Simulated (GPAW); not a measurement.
**1 ML Fe on Ir(111), fcc site, 3 substrate layers: which magnetic order is lowest**

A self-consistent run ends on one state, which hangs on the start. Several orders of 1 ML Fe on Ir(111), fcc site, 3 substrate layers are started in GPAW and their energies compared.

Method: PBE; plane waves with GPAW's PAW setups, scalar-relativistic, in GPAW 26.7.0.

### 1. The structure

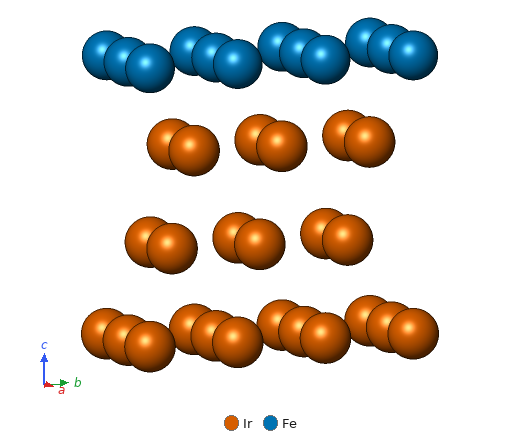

The starting structure, seen from the side, with the c axis up (iridium orange, iron blue). 2×3×1 cells are drawn. Some periodic images of atoms are drawn too.

The cell holds 4 atoms: 3 Ir and 1 Fe. Cell: a = 2.709 Å, b = 2.709 Å, c = 20.519 Å, α = 90.0°, β = 90.0°, γ = 120.0°. pseudomorphic film on the substrate's lattice, hard-sphere layer spacings, unrelaxed, 14 A of vacuum. Vacuum lies along c.

### 2. Run 1 (ferro +)

Parallel moments need no larger cell; this start tests for a ferromagnetic state only.

The input, order1.py:

```python
import json
import numpy as np
from ase import Atoms
from ase.parallel import paropen, parprint
from gpaw import GPAW

atoms = Atoms(['Ir', 'Ir', 'Ir', 'Fe'],
    cell=[[2.709068, 0.0, 0.0],
         [-1.354534, 2.346121, 0.0],
         [0.0, 0.0, 20.518987]],
    scaled_positions=[[0.0, 0.0, 0.341147],
         [0.666667, 0.333333, 0.448947],
         [0.333333, 0.666667, 0.556747],
         [0.0, 0.0, 0.658853]],
    pbc=True,
    magmoms=[0.0, 0.0, 0.0, 2.8])
atoms.calc = GPAW(mode={'name': 'pw', 'ecut': 500},
    xc='PBE',
    kpts={'size': (14, 14, 1), 'gamma': True},
    occupations={'name': 'fermi-dirac', 'width': 0.05},
    convergence={'density': 1e-05, 'energy': 1e-05},
    maxiter=250,
    symmetry={'tolerance': 1e-4},
    txt='order1.txt')
e = atoms.get_potential_energy(force_consistent=True)
res = {'free_energy': e, 'energy_sigma0': atoms.get_potential_energy(), 'fermi_energy': atoms.calc.get_fermi_level()}
res['moments'] = atoms.get_magnetic_moments().tolist()
res['total'] = atoms.get_magnetic_moment()
parprint('site moments (muB):', np.round(res['moments'], 3))
parprint(f"total moment: {res['total']:.3f} muB")
parprint(f'free energy: {e:.6f} eV')
atoms.calc.write('order1.gpw')
with paropen('results.json', 'w') as f:
    json.dump(res, f)
```

Started as:

```bash
$ OMP_NUM_THREADS=1 mpirun -n 4 gpaw python order1.py > order1.log
```

Numbers of over 12 decimals in the logs are rounded to 6 here.

Output:

```text
site moments (muB): [-0.023 -0.08   0.027  2.727]
total moment: 2.723 muB
free energy: -35.256350 eV

--- order1.txt ---
Input parameters:
  mode=PW(ecut=500),
  convergence={'density': 1e-05, 'energy': 1e-05},
  kpts=MonkhorstPack(size=(14, 14, 1), gamma=True),
  maxiter=250,
  occupations=Occupations(name='fermi-dirac', width=0.05),
  symmetry=Symmetry(tolerance=0.0001),
  xc=XC(name='PBE')

Diagonalizing LCAO Hamiltonian
Converting LCAO to pw mode

       Fe

        Ir

           Ir

       Ir

Atoms  # Å, Bohr magnetons
|   | symbol |         x |        y |         z |    initial magnetic moments |
|---|--------|-----------|----------|-----------|-----------------------------|
| 0 |     Ir |  0.000000 | 0.000000 |  6.999991 | ( 0.0000,  0.0000,  0.0000) |
| 1 |     Ir |  1.354535 | 0.782040 |  9.211938 | ( 0.0000,  0.0000,  0.0000) |
| 2 |     Ir | -0.000001 | 1.564081 | 11.423884 | ( 0.0000,  0.0000,  0.0000) |
| 3 |     Fe |  0.000000 | 0.000000 | 13.518996 | ( 0.0000,  0.0000,  2.8000) |

Unit cell  # Å
| periodic |         x |        y |         z |   lengths |     angles |
|----------|-----------|----------|-----------|-----------|------------|
|      yes |  2.709068 | 0.000000 |  0.000000 |  2.709068 |  90.000000 |
|      yes | -1.354534 | 2.346121 |  0.000000 |  2.709067 |  90.000000 |
|      yes |  0.000000 | 0.000000 | 20.518987 | 20.518987 | 120.000007 |

Number of symmetries: 6

BZ-sampling:
  Number of BZ points: 196
  Number of IBZ points: 24

  Monkhorst-Pack size: [14, 14, 1]
  Monkhorst-Pack shift: [0.035714, 0.035714, 0.0]

K-points  # in reciprocal-cell coordinates
|     |                                coordinates |     weight |
|-----|--------------------------------------------|------------|
|   0 | (  0.00000000,   0.00000000,   0.00000000) | 0.00510204 |
|   1 | (  0.07142857,   0.00000000,   0.00000000) | 0.03061224 |
|   2 | (  0.14285714,  -0.07142857,   0.00000000) | 0.03061224 |
|   3 | (  0.14285714,   0.00000000,   0.00000000) | 0.03061224 |
|   4 | (  0.21428571,  -0.07142857,   0.00000000) | 0.06122449 |
|   5 | (  0.21428571,   0.00000000,   0.00000000) | 0.03061224 |
|   6 | (  0.28571429,  -0.14285714,   0.00000000) | 0.03061224 |
|   7 | (  0.28571429,  -0.07142857,   0.00000000) | 0.06122449 |
|   8 | (  0.28571429,   0.00000000,   0.00000000) | 0.03061224 |
|   9 | (  0.35714286,  -0.14285714,   0.00000000) | 0.06122449 |
| ... |                                            |            |
|  23 | (  0.50000000,   0.50000000,   0.00000000) | 0.01530612 |

Plane wave coefficients: 3363
Cutoff: 500.0 eV

Spin-components: 2 (collinear spins)
Bands:           38
Projectors:      24
Spin-degeneracy: 1
Datatype:        complex128

Parallelization:
  kpt:    4
  domain: 1
  band:   1

Density:
  Valence electrons: 53.0
  Components: 2
  Grid points: [ 14  14 108]
  Charge: 0.0  # |e|

Potential:
  Grid points: [ 14  14 108]

species:
  Ir:
    name:    Iridium
    Z:       77.0
    valence: 15
    core:    62
    charge:  0.0  # [|e|]
    compensation charges:
      type: gauss
      rc: 0.40  # [Å]
      lmax: 2
    cutoffs:
      filter: 2.40  # [Å]
      core: 2.36  # [Å]
    projectors
    | kind |    occ | energy [eV] | rcut [Å] |
    |------|--------|-------------|----------|
    |   6s |  2.000 |      -6.307 |    1.296 |
    |   5p |  6.000 |     -54.741 |    1.328 |
    |   6p |  0.000 |      -1.224 |    1.328 |
    |   5d |  7.000 |      -7.169 |    1.286 |
    |    s |        |      20.905 |    1.296 |
    |    d |        |      20.043 |    1.286 |

    Using partial waves for Ir as LCAO basis

  Fe:
    name:    Iron
    Z:       26.0
    valence: 8
    core:    18
    charge:  0.0  # [|e|]
    compensation charges:
      type: gauss
      rc: 0.33  # [Å]
      lmax: 2
    cutoffs:
      filter: 2.06  # [Å]
      core: 2.67  # [Å]
    projectors
    | kind |    occ | energy [eV] | rcut [Å] |
    |------|--------|-------------|----------|
    |   4s |  2.000 |      -5.291 |    1.164 |
    |   4p |  0.000 |      -1.326 |    1.058 |
    |   3d |  6.000 |      -7.505 |    1.058 |
    |    s |        |      21.920 |    1.164 |
    |    p |        |      25.885 |    1.058 |
    |    d |        |      19.706 |    1.058 |

    Using partial waves for Fe as LCAO basis

Reference energy: -1488074.002607  # eV

eigensolver:
  PPCG
  Converge bands: occupied
  niter=2

density mixing:
  MSR1-Mixer
  Pratt-step length: 0.05
  Maximum mixing coefficient: 0.75
  Old densities: 10
  SVD Regularization: 0.005
  Good broyden scale: 1.0
  Trust region scale: 1.0
  Backstep threshold: 4.0
  History deletion threshold: 6.0
  Fourier metric: weight=20.0, sigma=0.015

occupation numbers:
  Fermi-Dirac:
    width: 0.0500  # eV

poisson solver:
  ecut: 4000.0  # eV

xc functional:
  name: PBE with 2 nearest neighbor stencil

convergence criteria:
- Maximum integral of absolute [dens]ity change: 1e-05 electrons / valence electron
- Maximum [total energy] change in last 3 cyles: 1e-05 eV / valence electron
- Maximum integral of absolute [eigenst]ate change: 4e-08 eV^2 / valence electron
maximum number of iterations: 250

SCF iterations
|iter     |      energy | eigst |  dens |  magmom |
|---------|-------------|-------|-------|---------|
|iter:   1|       0s |  -37.669408 | +0.27 |       |  +2.8021|
|iter:   2|       3s |  -60.646442 | -0.70 | -0.88 |  +2.7243|
|iter:   3|       5s |  -35.935210 | -1.16 | -0.59 |  +2.7365|
|iter:   4|       8s |  -35.547515 | -2.41 | -1.17 |  +2.7490|
|iter:   5|      10s |  -35.361339 | -2.49 | -1.26 |  +2.7387|
|iter:   6|      12s |  -35.252448 | -2.29 | -1.37 |  +2.7314|
|iter:   7|      15s |  -35.143996 | -2.20 | -1.43 |  +2.7245|
|iter:   8|      17s |  -35.149261 | -2.93 | -1.59 |  +2.7119|
|iter:   9|      19s |  -35.165093 | -2.89 | -1.62 |  +2.7054|
|iter:  10|      22s |  -35.190689 | -2.70 | -1.74 |  +2.6831|
|iter:  11|      24s |  -35.197504 | -3.30 | -1.80 |  +2.6675|
|iter:  12|      26s |  -35.215947 | -3.32 | -1.92 |  +2.6504|
|iter:  13|      29s |  -35.230274 | -3.19 | -2.06 |  +2.6405|
|iter:  14|      31s |  -35.233194 | -3.52 | -2.20 |  +2.6463|
|iter:  15|      33s |  -35.233761 | -3.95 | -2.20 |  +2.6772|
|iter:  16|      36s |  -35.235206 | -4.02 | -2.51 |  +2.7147|
|iter:  17|      38s |  -35.235363 | -4.46 | -2.70 |  +2.7356|
|iter:  18|      40s |  -35.235390c| -4.71 | -3.04 |  +2.7371|
|iter:  19|      43s |  -35.235131c| -5.26 | -2.99 |  +2.7354|
|iter:  20|      45s |  -35.235151c| -6.11 | -3.51 |  +2.7322|
|iter:  21|      48s |  -35.235141c| -6.64 | -3.84 |  +2.7294|
|iter:  22|      50s |  -35.235146c| -6.77 | -4.05 |  +2.7271|
|iter:  23|      52s |  -35.235148c| -6.88 | -4.11 |  +2.7243|
|iter:  24|      55s |  -35.235146c| -7.38 | -4.11 |  +2.7235|
|iter:  25|      56s |  -35.235139c| -7.70c| -4.38 |  +2.7230|
|iter:  26|      59s |  -35.235147c| -8.17c| -4.50 |  +2.7230|
|iter:  27|      60s |  -35.235146c| -7.69c| -4.89 |  +2.7229|
|iter:  28|      61s |  -35.235145c| -8.32c| -4.94 |  +2.7229|
|iter:  29|      62s |  -35.235145c| -8.87c| -5.42c|  +2.7229|

Converged in 29 steps
Energy contributions relative to reference atoms: (reference = -1488074.002607)

Energy contributions:
  Kinetic:          17.504096
  Coulomb:         -15.882147
  Zero:             -0.606691
  External:          0.000000
  Xc:              -36.229198
  Entropy:          -0.042410
  Spinorbit:         0.000000
  ----------------------------
  Free energy:     -35.256350
  Extrapolated:    -35.235145

dipole moment: (-8.193211, -14.221520, 0.062066)  # |e|*Ang

Total magnetic moment: (0.000000, 0.000000, 2.722863)

Local magnetic moments
|        x |        y |         z |
|----------|----------|-----------|
| 0.000000 | 0.000000 | -0.023415 |  # Ir   0
| 0.000000 | 0.000000 | -0.079651 |  # Ir   1
| 0.000000 | 0.000000 |  0.027067 |  # Ir   2
| 0.000000 | 0.000000 |  2.726609 |  # Fe   3

Fermi level: 2.855
Eigenvalues  # (at kpt = [0.000, 0.000, 0.000])
| band index |      eig [eV] | occ [0-1] |      eig [eV] | occ [0-1] |
|------------|---------------|-----------|---------------|-----------|
|          0 |       -47.097 |     1.000 |       -47.151 |     1.000 |
|        ... |               |           |               |           |
|         21 |         0.041 |     1.000 |         1.633 |     1.000 |
|         22 |         0.475 |     1.000 |         1.633 |     1.000 |
|         23 |         0.475 |     1.000 |         1.818 |     1.000 |
|         24 |         1.212 |     1.000 |         2.172 |     1.000 |
|         25 |         1.212 |     1.000 |         2.172 |     1.000 |
|         26 |         1.831 |     1.000 |         2.712 |     0.946 |
|         27 |         1.831 |     1.000 |         3.183 |     0.001 |
|         28 |         2.062 |     1.000 |         3.187 |     0.001 |
|         29 |         2.557 |     0.997 |         3.187 |     0.001 |
|         30 |         2.557 |     0.997 |         3.545 |     0.000 |
|         31 |         2.996 |     0.056 |         3.545 |     0.000 |
|         32 |         3.549 |     0.000 |         4.301 |     0.000 |
|         33 |         3.549 |     0.000 |         4.302 |     0.000 |
|         34 |         7.351 |     0.000 |         7.505 |     0.000 |
|         35 |         7.919 |     0.000 |         7.954 |     0.000 |
|         36 |         9.228 |     0.000 |         9.314 |     0.000 |
|         37 |        10.522 |     0.000 |        10.680 |     0.000 |

No gap
No difference between direct/indirect transitions
```

Run time: 68 s. Hardware: 4 MPI ranks of Arm Neoverse V1, shared host; peak memory 0.94 GiB.

Spin moment in the augmentation sphere by atom:

```tsv
atom	spin moment in the augmentation sphere (μB)
Ir1	-0.02
Ir2	-0.08
Ir3	0.03
Fe4	2.73
```

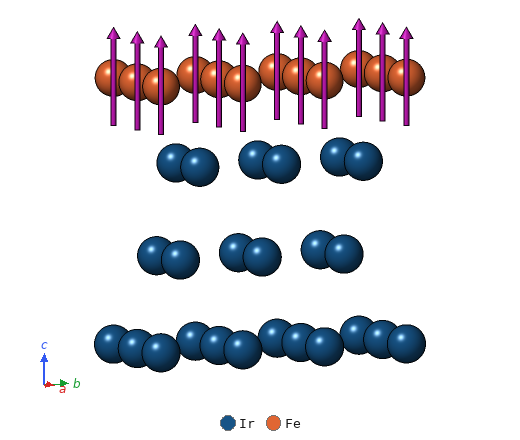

Spin moment in the augmentation sphere as arrows, the longest 2.73 μB. Up and down stand for the sign. Arrows give size and sign along the axis of quantisation, drawn up and down the page. 2×3×1 cells are drawn. Some periodic images of atoms are drawn too.

Read from the output:

| Property | Result |
| --- | --- |
| magnetization | 2.723 μB |
| final state | ferromagnetic |

After 29 cycles the largest moment stands at 2.73 μB.

[end of part 1 of 2]

[Logs and program files are shortened in this print: banners, set-up blocks, solver, clock and traceback lines can be left out without a mark of their own.]

[Logs are printed without paths, hosts, clocks, repeated set-up lines and the standing remarks that a program may print on its own settings, such as how far it seeks lower states.]

[Hosts, paths, dates, database ids (printed as entryN), source tags and the programs' standing remarks are cut or masked in the printed files.]

[Where a cell is said to come from a database of computed structures, the database is the Materials Project.]
